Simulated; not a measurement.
# C$_{2}$H$_{3}$O$_{2}$ (ac) (charge −1): what the fields show

```xyz
7

O     1.3519   -0.4927    0.4505
C     0.5307    0.2961   -0.0649
C    -0.9415   -0.1924   -0.0494
O     0.7378    1.4129   -0.5846
H    -1.0140   -1.1478   -0.5791
H    -1.2537   -0.3757    0.9839
H    -1.6146    0.5339   -0.5113
```

These are results of DFT custom functional, Gaussian basis def2-TZVPD, not measurements.

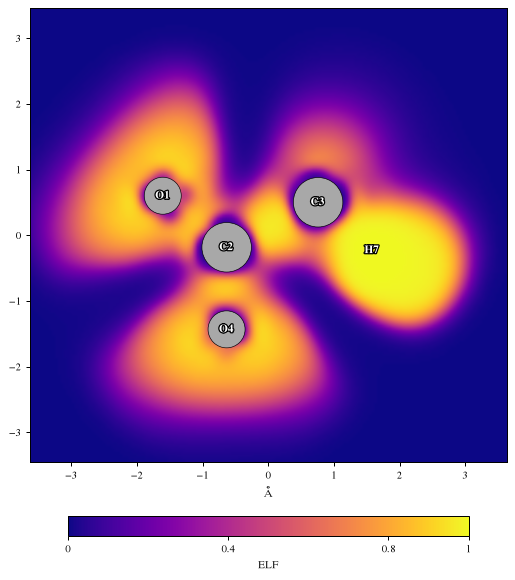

Figure 1. Electron localisation function on the plane of atoms C2, C3 and H7. Grey discs cover the atomic cores.

### Interpret the plot.

- The section cuts through O, C and H sites.
- C–O (1.25 Å): the ELF peaks at about 0.90 between the atoms: a shared but strongly polarised pair.
- C–C (1.55 Å): the ELF peaks at about 0.95 between the atoms, as expected for localised, covalent bonding.
- C–H (1.09 Å): the ELF climbs to about 1 towards the hydrogen, as it does in any bond to H: an ordinary covalent bond to hydrogen.
- The ELF also peaks beside O4 and O1, away from the bonds: lone-pair regions.

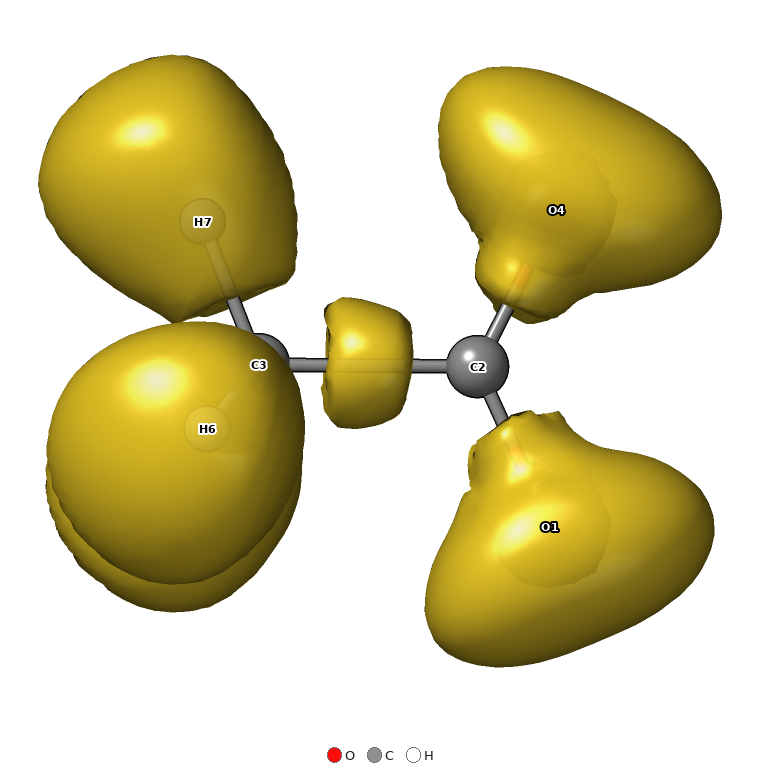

Figure 2. Isosurface of the electron localisation function at 0.75 (yellow), seen across its widest extent. Core shells and regions of very low density are left out.

### What do the ELF domains correspond to?

At this value the surface marks out one region between bonded C–C atoms (shared pairs), three regions around hydrogen nuclei and two regions on O in which the atom's valence shell and bonds are merged.

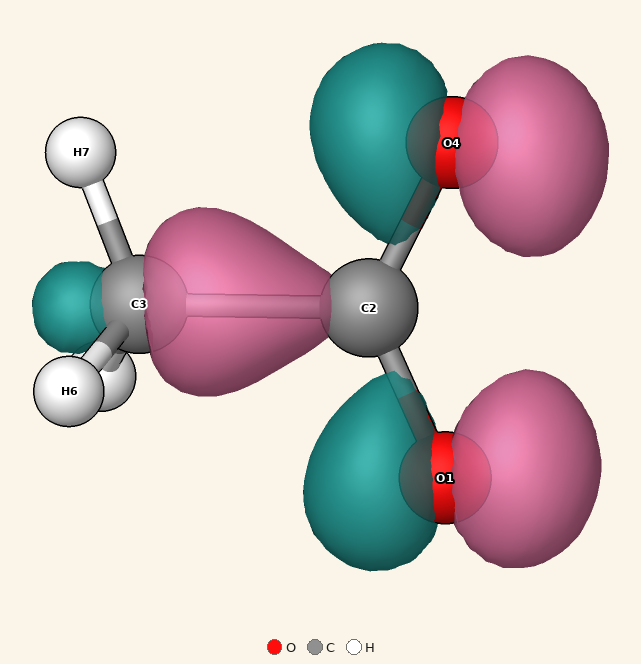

Figure 3. The HOMO−1 at ±0.2 Å⁻³ᐟ² (teal and pink are the two phases), seen across its widest extent.

### Describe this orbital and give its energy.

Its weight (Hirshfeld) is mainly on O4 (about 35 %), O1 (about 35 %), C3 (about 15 %) and C2 (about 15 %). Its energy is −3.75 eV.

Timing: the run behind this (7 atoms in its input) took 2 s (wall time) on 4 threads of Intel Xeon 6975P-C (Granite Rapids), with a peak memory of 0.46 GiB. The command was `dft run input.yaml --threads 4 --pin off --max-ram 10240MiB --backend cpu --events-out ev --progress --plain --runs-dir out`. The host was shared with other jobs. The program was a development build.
